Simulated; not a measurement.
# Mn2Ru: a trial structure relaxed, part 2 of 2

Where does Mn2Ru go from the start given, cubic Laves (C15) type (Fd-3m, No. 227)?

DFT PBE, scalar-relativistic, plane waves, PAW. The steps go on from the part before.

## Step 4: Full relaxation

input.yaml reads:

```yaml
crystal:
  lattice:
    - [0.0, 3.2867427122, 3.2867427122]
    - [3.2867427122, 0.0, 3.2867427122]
    - [3.2867427122, 3.2867427122, 0.0]
  atoms:
    - { symbol: Mn, position: [0.125, 0.125, 0.125], spin: 0.48 }
    - { symbol: Mn, position: [0.625, 0.125, 0.125], spin: 0.48 }
    - { symbol: Mn, position: [0.125, 0.125, 0.625], spin: 0.48 }
    - { symbol: Mn, position: [0.125, 0.625, 0.125], spin: 0.48 }
    - { symbol: Ru, position: [0.5, 0.5, 0.5] }
    - { symbol: Ru, position: [0.75, 0.75, 0.75] }
basis:
  ecutwfc: 420
kpoints:
  mp_grid: { grid: [10, 10, 10] }
hamiltonian:
  xc: pbe
scf:
  occupations: { method: gaussian, width: 0.1 }
output:
  forces: true
  stress: true
  eigenvalues: true
  populations: true
  write_density: true
  write_potential: true
  elf: true
  volumetric_format: npy
magnetization:
  spin_polarized: true
relax:
  adjacent_minimum: "off"
  f_tol: 0.01
  max_steps: 80
  cell: { stress_tol: 0.05 }
```

Command:

```
dft run input.yaml --threads 1 --pin off --max-ram 2560MiB --backend cpu --events-out ev --progress --plain --runs-dir out
```

Output:

```text
Warning: RAYON_NUM_THREADS=1 ignored (pool sized by the plan → 1); use --threads N
Engine: dft, x86_64-unknown-linux-gnu
Pseudopotentials: kind: paw
Pseudopotential: Mn, paw, valence charge 15, recommended cutoff 420 eV (normal), Mn.paw
Pseudopotential: Ru, paw, valence charge 16, recommended cutoff 420 eV (normal), Ru.paw
Functional definition: PBE
  parameter kappa = 0.804
  parameter beta = 0.06672455060314922
  exchange = pbe_x(kappa = kappa, mu = beta*pi^2/3)
  correlation = pbe_c(beta = beta)
Crystal: 6 atoms, lattice volume = 71.011 Å³
Basis set: ecut = 420 eV, 1411 PW (Γ), exchange–correlation on 64×64×64 points (8 copies of the dense FFT grid, shifted against one another)
Bands: 57, of which v1, the nominal top of the filled ones, is band 46 counted from 1 (45 counted from 0)
Symmetry: 48 space group operations
Space group: Fd-3m (ITA 227), of the structure as read, at distance tolerance 4.1e-5 Å
Magnetic group: BNS 227.128 (UNI 1630), of the structure as read, at distance tolerance 4.1e-5 Å
k-points: 47 of 1000
Non-local potential: Mn, projectors of the file, l = 0: 3, l = 1: 2, l = 2: 3, l = 3: 1
Non-local potential: Ru, projectors of the file, l = 0: 3, l = 1: 2, l = 2: 2, l = 3: 1
PAW form: soft (Blöchl's): semilocal exchange-correlation on the pseudo side does not see the compensation charge
PAW one-centre angular grid: Mn, 590 points (default); XC on 64 Gauss nodes
PAW one-centre angular grid: Ru, 590 points (default); XC on 64 Gauss nodes
Initial density: superposition of atomic densities (chi_scale 0.1, normalization cell, long waves kept (reshape's long-wave potential 0.00 eV rms))
Starting moments: Σ|m| = 1.92 μB on 4 of 6 sites
Initial wavefunctions: pseudopotential atomic-orbital guess
Functional: x = pbe(κ = 0.804, μ = 0.2195149727645171), c = pbe(β = 0.06672455060314922)
SCF iter   1: F=—  HF=-27350.352401 eV  |F-HF|=—  |Δ(HF+E_count)|=         —  Δρ=1.31e-1 (↑1.31e-1 ↓1.24e-1)  dr2=9.44e1  dr2_m=8.82e-2  M=1.863 μB ∫|m|=2.147 μB  β_m=0.30  ethr=3.10e-3  ⟨swp⟩=5.1  Hψ=15900  notcnv=0
Mixer restart at iter 1: flushing history
preconditioner: auto → Kerker (q_TF=auto, 2.849 Å⁻¹)  [metal: Δε(μ)=0.002 eV  Ē_g=4.820 eV  σ=0.100 eV  W_gap=0.01  n_scr=26 (ndim 8)  ℏωp=29.2 eV  f_vac=0.000  D(μ)=8.27/eV (n_scr^D=112)]
spin=Collinear: Kerker preconditioning applied to the charge; magnetization (m = ρ↑ − ρ↓) channel mixes plain (no charge-response kernel on spin).
SCF iter   2: F=—  HF=-27352.630210 eV  |F-HF|=—  |Δ(HF+E_count)|=    2.28e0  Δρ=5.72e-2 (↑5.68e-2 ↓5.72e-2)  dr2=1.93e1  dr2_m=2.68e-2  M=1.727 μB ∫|m|=1.990 μB  β_m=0.40  ethr=3.10e-3  ⟨swp⟩=3.4  Hψ=11824  notcnv=0  defer=147
SCF iter   3: F=—  HF=-27352.457880 eV  |F-HF|=—  |Δ(HF+E_count)|=   1.72e-1  Δρ=2.07e-2 (↑1.92e-2 ↓2.07e-2)  dr2=2.41e0  dr2_m=8.87e-3  M=1.654 μB ∫|m|=2.004 μB  β_m=0.46  ethr=3.10e-3  ⟨swp⟩=3.6  Hψ=9993  notcnv=0  defer=145
SCF iter   4: F=—  HF=-27352.578520 eV  |F-HF|=—  |Δ(HF+E_count)|=   1.21e-1  Δρ=1.26e-2 (↑1.12e-2 ↓1.26e-2)  dr2=4.22e-1  dr2_m=2.14e-3  M=1.648 μB ∫|m|=2.035 μB  β_m=0.73  ethr=2.62e-3  ⟨swp⟩=2.3  Hψ=7390  notcnv=0  defer=151
SCF iter   5: F=—  HF=-27352.441453 eV  |F-HF|=—  |Δ(HF+E_count)|=   1.37e-1  Δρ=2.94e-3 (↑2.94e-3 ↓2.93e-3)  dr2=1.21e-2  dr2_m=9.25e-4  M=1.679 μB ∫|m|=2.121 μB  β_m=0.86  ethr=4.59e-4  ⟨swp⟩=2.2  Hψ=9045  notcnv=0  defer=145
SCF iter   6: F=—  HF=-27352.462442 eV  |F-HF|=—  |Δ(HF+E_count)|=         —  Δρ=4.36e-3 (↑1.86e-3 ↓4.36e-3)  dr2=2.94e-2  dr2_m=2.93e-3  M=1.751 μB ∫|m|=2.229 μB  β_m=0.86  ethr=1.32e-5  ⟨swp⟩=2.0  Hψ=10345  notcnv=0  defer=143
Mixer restart at iter 6: flushing history
SCF iter   7: F=—  HF=-27352.465116 eV  |F-HF|=—  |Δ(HF+E_count)|=   2.67e-3  Δρ=6.38e-3 (↑6.38e-3 ↓1.94e-3)  dr2=4.93e-2  dr2_m=4.70e-3  M=1.820 μB ∫|m|=2.347 μB  β_m=0.65  ethr=1.32e-5  ⟨swp⟩=2.0  Hψ=9969  notcnv=0  defer=148
SCF iter   8: F=—  HF=-27352.462868 eV  |F-HF|=—  |Δ(HF+E_count)|=   2.25e-3  Δρ=1.65e-3 (↑8.72e-4 ↓1.65e-3)  dr2=8.38e-4  dr2_m=9.55e-4  M=1.792 μB ∫|m|=2.315 μB  β_m=0.81  ethr=1.32e-5  ⟨swp⟩=2.5  Hψ=10084  notcnv=0  defer=147
SCF iter   9: F=—  HF=-27352.463122 eV  |F-HF|=—  |Δ(HF+E_count)|=   2.54e-4  Δρ=1.30e-3 (↑1.30e-3 ↓2.52e-4)  dr2=1.09e-3  dr2_m=2.64e-4  M=1.819 μB ∫|m|=2.384 μB  β_m=0.71  ethr=9.10e-7  ⟨swp⟩=2.0  Hψ=9441  notcnv=0  defer=149
SCF iter  10: F=—  HF=-27352.462894 eV  |F-HF|=—  |Δ(HF+E_count)|=   2.28e-4  Δρ=2.44e-4 (↑2.44e-4 ↓1.21e-4)  dr2=3.49e-5  dr2_m=1.65e-5  M=1.821 μB ∫|m|=2.400 μB  β_m=0.85  ethr=9.10e-7  ⟨swp⟩=2.0  Hψ=7423  notcnv=0  defer=147
SCF iter  11: F=—  HF=-27352.462903 eV  |F-HF|=—  |Δ(HF+E_count)|=   8.28e-6  Δρ=9.52e-5 (↑7.84e-5 ↓9.52e-5)  dr2=2.08e-5  dr2_m=4.90e-7  M=1.821 μB ∫|m|=2.411 μB  β_m=0.93  ethr=3.79e-8  ⟨swp⟩=2.0  Hψ=8463  notcnv=0  defer=147
SCF iter  12: F=—  HF=-27352.462903 eV  |F-HF|=—  |Δ(HF+E_count)|=   8.88e-7  Δρ=2.71e-5 (↑1.70e-5 ↓2.71e-5)  dr2=1.05e-6  dr2_m=9.47e-8  M=1.822 μB ∫|m|=2.414 μB  β_m=0.95  ethr=2.26e-8  ⟨swp⟩=1.8  Hψ=6128  notcnv=0  defer=147
SCF iter  13: F=—  HF=-27352.462903 eV  |F-HF|=—  |Δ(HF+E_count)|=   1.49e-8  Δρ=6.87e-6 (↑6.87e-6 ↓2.53e-6)  dr2=1.92e-8  dr2_m=1.29e-8  M=1.822 μB ∫|m|=2.415 μB  β_m=0.97  ethr=1.14e-9  ⟨swp⟩=2.2  Hψ=7895  notcnv=0  defer=147
SCF iter  14: F=-27352.462903 eV  HF=-27352.462903 eV  |F-HF|=1.93e-10  |Δ(HF+E_count)|=   7.41e-9  Δρ=1.13e-6 (↑1.13e-6 ↓5.88e-7)  dr2=4.62e-10  dr2_m=4.36e-10  M=1.822 μB ∫|m|=2.416 μB  ethr=2.09e-11  ⟨swp⟩=12.1  Hψ=33862  notcnv=0
SCF 1 converged in 14 iterations: F = -27352.462903 eV  dr2 = 4.62e-10
relax step   1: F+E_penalty+E_count = -27352.46290346 eV  Δ(F+E_penalty+E_count) = +0.000e0 eV  max|allowed force component| = 6.553e-18 eV/Å  Δτ_max = 0.0000 Å  P = -0.211 GPa  Ω = 71.011 Å³  (14 SCF iters, dr2 threshold 1.00e-7 eV, accepted)
[... 14 lines left out ...]
relax step   2: F+E_penalty+E_count = -27352.46295681 eV  Δ(F+E_penalty+E_count) = -5.335e-5 eV  max|allowed force component| = 2.159e-17 eV/Å  Δτ_max = 0.0000 Å  P = -0.019 GPa  Ω = 70.962 Å³  energy of the carried Pulay correction = +1.798e-5 eV  (6 SCF iters, dr2 threshold 1.11e-7 eV, accepted)
[... 13 lines left out ...]
relax step   3: F+E_penalty+E_count = -27352.46295183 eV  Δ(F+E_penalty+E_count) = +4.982e-6 eV  max|allowed force component| = 2.159e-17 eV/Å  Δτ_max = 0.0000 Å  P = -0.019 GPa  Ω = 70.962 Å³  stress off target by 1.92e-2 GPa  SCF on the basis re-selected at this cell (its energy is not comparable with the rows above)  (7 SCF iters)
basis re-selected at this cell: Δ(F+E_penalty+E_count) = +4.982e-6 eV, ΔP = -0.000 GPa vs the last step (what re-selecting the basis moved, of the pressure what is left beyond the Pulay correction that the steps carried, after the strain that the cell walked since its last selection, with what the two solves' SCF thresholds leave and, on support functions, any second-order correction that the steps lacked; it is no measure of the basis error at this ecutwfc). This SCF's stress stands 1.92e-2 GPa from its target on what of the cell is left free (relax.cell.stress_tol is 5.00e-2 GPa) and its largest allowed force component is 2.16e-17 eV/Å (relax.f_tol is 1.00e-2 eV/Å): within both
an SCF from ferrimagnetic starting moments (-2.00, 2.00, 2.00, 2.00, 0.00, 0.00 Bohr magnetons, atom by atom) was not made, so that it is not known whether that order lies lower: the deck asks for what bars it, or types moments that do (magnetization.spin_polarized, in the input reference, names some of the keys), or the run goes by scf.lower_state_search: light, the default, which as a rule tries one only behind a close that has lost an order of both signs, or on which an open d or half-filled 4f shell of a PAW file has lost a moment that was set nearer to Hund's than to what is left; or, under a Hubbard U, one that names an f shell that the input leaves bare beside given moments, or a larger moment for a shell of low spin that is given one. standard, with a start from the atoms, tries one behind each close (in a relaxation, ahead of its steps or at their end). To set out from that order, type those moments (crystal.atoms[].spin; where shells were raised to Hund's moment, beside crystal.symmetry.detect: false) under scf.lower_state_search: light. The bands of the close that named these starting moments, or of the one ahead of a search that led to it (under cold or Methfessel-Paxton smearing those of the Gaussian ahead of it) read a cost of +22.15 meV for the turn to them, carried on from a small turn (+22.15 by the pairs of d shells alone)
SCF converged after 7 iterations
Magnetization: 1.8191 μB (46.9095 up, 45.0905 down)
Absolute magnetization: 2.4097 μB (∫|ρ↑−ρ↓|, with the PAW one-centre terms)
Spin contamination: 0.0910 ħ² per cell (⟨S²⟩ above its minimum at these occupations)
Per-site moments (μB) at R_I (Å): [(0.5053900776510323, 0.95846025827172), (0.5053900776510317, 0.9584602582717199), (0.5053900776510319, 0.9584602582717199), (0.5053900776510316, 0.9584602582717199), (-0.1265568165727269, 1.1238942751405272), (-0.12655681657272666, 1.1238942751405272)]
Free energy (F): -27352.462952 eV
Harris-Foulkes:  -27352.462952 eV  (|F-HF|=2.91e-11)
Internal energy: -27352.421768 eV  (E = F + TS)
E sigma→0 (E₀):  -27352.442360 eV
Entropy (-TS):   -0.041184 eV (-6.864 meV/atom)
Fermi energy:    21.456571 eV
--- Per-component energies (eV) ---
  E_band       = -751.033982
  E_kinetic    = 2260.891639
  E_local      = -9086.145815  (includes V_loc(G=0)·N_el)
  E_nonlocal   = 1633.327545
  E_hartree    = 3563.889385
  E_xc         = -844.013903
  E_vxc        = -1071.686686  (∫ρ·V_xc dr)
  E_paw        = -12107.189295  (= ΣΔE_a)
  E_vpaw       = -1615.199331  (= ΣTr[D̂ρ^β])
  E_aug_tail   = -0.000358  (compensation charges beyond the density's cutoff)
  E_ewald      = -12773.180965
  E_smearing   = -0.041184  (= −TS)
  E_closure    = 0.000000  (closes the sum)
  Σ components = -27352.462952   (vs F -27352.462952, Δ=0.00e0)
--- Forces (eV/Å), atoms counted from 1 ---
  atom   1  Mn     0.00000000    -0.00000000     0.00000000
  atom   2  Mn     0.00000000     0.00000000     0.00000000
  atom   3  Mn     0.00000000     0.00000000    -0.00000000
  atom   4  Mn     0.00000000     0.00000000    -0.00000000
  atom   5  Ru    -0.00000000    -0.00000000    -0.00000000
  atom   6  Ru     0.00000000     0.00000000     0.00000000
  max |Σ_I F_I| component: 9.25e-18 eV/Å
--- Stress (GPa, compression-positive) ---
       -0.019186       0.000000       0.000000
        0.000000      -0.019186       0.000000
        0.000000      -0.000000      -0.019186
  P = ⅓ Tr σ = -0.0192 GPa (-0.192 kbar)
--- Band table (eV; the first three rows and the last of 94) ---
  k-point 0 ↑: bands = ["-58.4471", "-58.2330", "-58.2330", "-58.2330", "-51.4402", "-51.3848", "-27.7678", "-27.3643", "-27.3643", "-27.3643", "-27.2352", "-27.2352", "-26.8429", "-26.8429", "-26.8429", "-26.6063", "-26.6063", "-26.6063", "-21.4723", "-21.4723", "-21.4723", "-21.2984", "-21.2984", "-21.2984", "13.0618", "15.8468", "16.6141", "16.6141", "16.6141", "17.7216", "17.7216", "17.7216", "17.8673", "17.8673", "18.3318", "18.3318", "19.0790", "19.0790", "19.0790", "19.9884", "19.9884", "19.9884", "20.4290", "20.4290", "21.3431", "21.3431", "21.3431", "22.1818", "22.1818", "22.1818", "22.6905", "22.6905", "23.4699", "23.4699", "23.4699", "23.6408", "26.9572"]
[... 3 lines left out ...]
--- Relaxed structure (2 steps of the walk, 2 accepted, 1 SCFs on fresh bases) ---
  F+E_penalty+E_count = -27352.46295183 eV   max|allowed force component| = 2.159e-17 eV/Å   (the final SCF, on the basis selected at the relaxed cell)
  cell:  # Å, volume = 70.9619 Å³
    - [-1.2738430082238974e-35, 3.285981809075117, 3.285981809075117]
    - [3.285981809075117, 7.961518801399358e-36, 3.285981809075117]
    - [3.285981809075117, 3.285981809075117, 9.553822561679231e-36]
  atoms:
    - { symbol: Mn, position: [0.12499999999999999, 0.12499999999999999, 0.12499999999999999] }
    - { symbol: Mn, position: [0.6249999999999999, 0.125, 0.125] }
    - { symbol: Mn, position: [0.12499999999999999, 0.12499999999999999, 0.6249999999999999] }
    - { symbol: Mn, position: [0.125, 0.6249999999999999, 0.125] }
    - { symbol: Ru, position: [0.49999999999999994, 0.49999999999999994, 0.49999999999999994] }
    - { symbol: Ru, position: [0.7499999999999999, 0.7499999999999999, 0.7499999999999999] }
--- Löwdin populations: 6 sites ---
  site symbol       q [e]    m [muB]
     0     Mn     14.7717     0.5353
     1     Mn     14.7717     0.5353
     2     Mn     14.7717     0.5353
     3     Mn     14.7717     0.5353
     4     Ru     16.0666    -0.1471
     5     Ru     16.0666    -0.1471
  spilling = 0.008480 (of n_electrons = 92.000000)
```

It took 85 s on 1 thread of Intel Xeon Platinum 8375C at 2.90GHz (Ice Lake), shared host; peak memory 0.66 GiB.

The steps of the relaxation:

```
step  energy from step 1 (eV/cell)  largest force component (eV/Å)  pressure (GPa)  volume (Å³)
   1                        0.0000                          0.0000           -0.21        71.01
   2                       -0.0001                          0.0000           -0.02        70.96
   3                        0.0000                          0.0000           -0.02        70.96
```

Step 1 is the start. Step 3 repeats the geometry before it on a plane-wave basis chosen anew for that cell, so its energy need not be comparable with the rows above.

Lengths and angles in the start's conventional setting:

|  | before | after | change |
| --- | --- | --- | --- |
| a (Å) | 6.573 | 6.572 | 0.0 % |
| b (Å) | 6.573 | 6.572 | 0.0 % |
| c (Å) | 6.573 | 6.572 | 0.0 % |
| volume (Å³/atom) | 11.84 | 11.83 | -0.1 % |
| shortest distance (Å) | 2.324 | 2.324 | 0.0 % |
| space group (0.01 Å) | Fd-3m | Fd-3m | same |

The run keeps the 48 symmetry operations of the start, so it could not have lowered the symmetry.

By site:

| atom | moment in the atom's sphere (μB) | Löwdin electrons |
| --- | --- | --- |
| Mn1 | 0.51 | 14.77 |
| Mn2 | 0.51 | 14.77 |
| Mn3 | 0.51 | 14.77 |
| Mn4 | 0.51 | 14.77 |
| Ru5 | -0.13 | 16.07 |
| Ru6 | -0.13 | 16.07 |

The Löwdin counts miss 0.78 of the 92 electrons, which the atomic orbitals do not span, so they are no charges.

Axes a, b and c in the maps are those of this run's conventional cell (a, b, c = 6.572, 6.572, 6.572 Å).

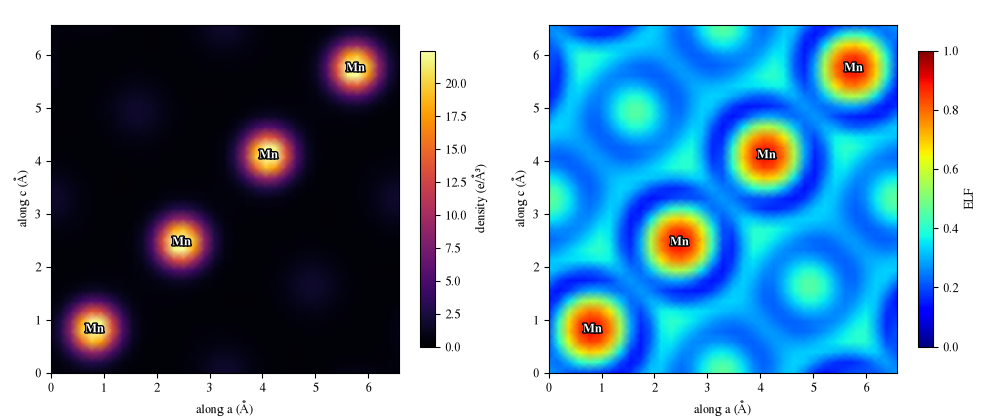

Density (left) and ELF (right) in a lattice plane of the grid's cell (edges 6.57 and 6.57 Å, at 0.125 of the third edge), which holds Mn. Only atoms in the plane are labelled; the density scale stops at 22.48 e/Å³. Both are smooth fields of the valence electrons: close to the nuclei they are not physical.

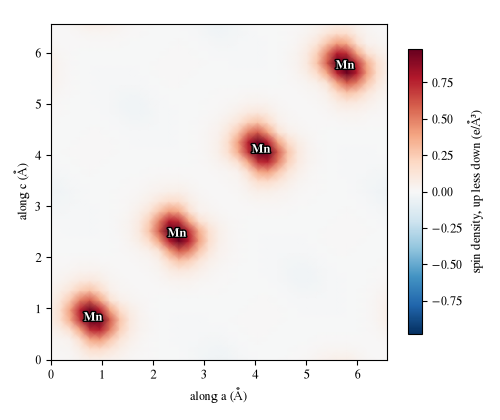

Spin density in a lattice plane of the grid's cell (edges 6.57 and 6.57 Å, at 0.125 of the third edge), which holds Mn.

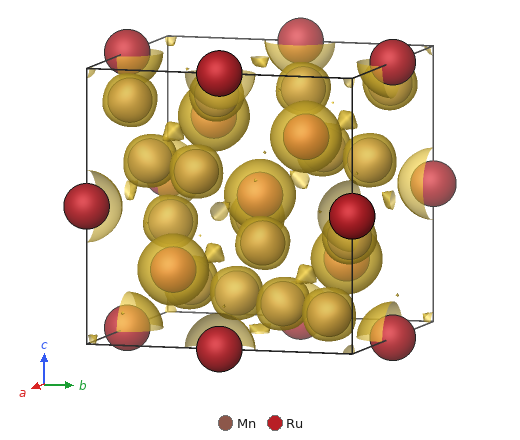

Surface of ELF = 0.42, drawn in one cell.

Maxima of ELF outside the ion cores: 0.48 between the atoms, 1.4 Å from Mn.

## Step 5: Results

The summary covers parts 1 to 2. Changes of volume or cell count from the first structure of part 1.

Formation energies count from the elements, computed with the same settings in runs not shown here.

```
                          quantity                                                                      value
               cell (conventional)  a = 6.572 Å, b = 6.572 Å, c = 6.572 Å, α = 90.00°, β = 90.00°, γ = 90.00°
                       space group                                                            Fd-3m (No. 227)
                            volume                                                              11.83 Å³/atom
                   gap on the mesh                                                               none (metal)
formation energy from the elements                                                             +0.063 eV/atom
                    largest moment                                                                    0.51 μB
```

What this shows: The space group stayed Fd-3m, and from the first guess the volume went from 13.12 to 11.83 Å³/atom. The formation energy of +0.06 eV/atom is positive, so the elements lie lower than this structure; another structure of the compound can lie lower.
